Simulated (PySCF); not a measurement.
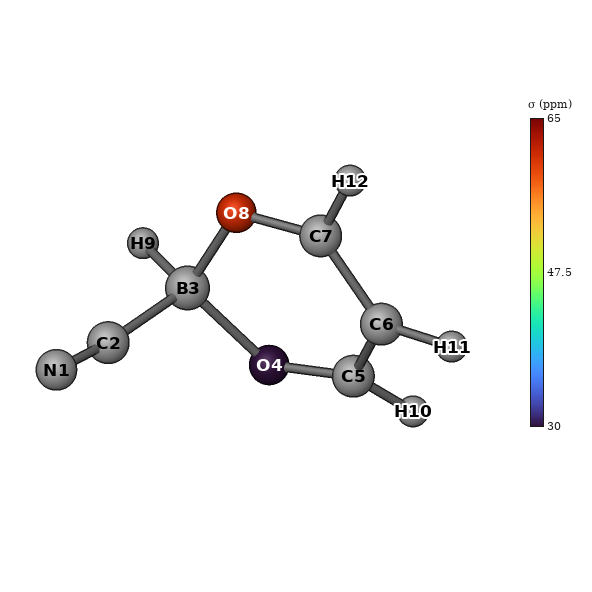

Atoms are coloured by their isotropic NMR shieldings (O only, the others grey). Geometry: a frame of a GFN2-xTB molecular-dynamics simulation, not a minimum. Method: GIAO PBE0/pcSseg-1 NMR shielding, non-relativistic, gas phase (PySCF 2.14.0).

Give the isotropic NMR shieldings of the O atoms atom by atom.

| atom | σ (ppm) |
| --- | --- |
| O4 | 30.1 |
| O8 | 61.0 |

Run time: the PBE0/pcSseg-1 NMR shielding run behind this (12 atoms in its input) took 39 s on one thread (processor not recorded).
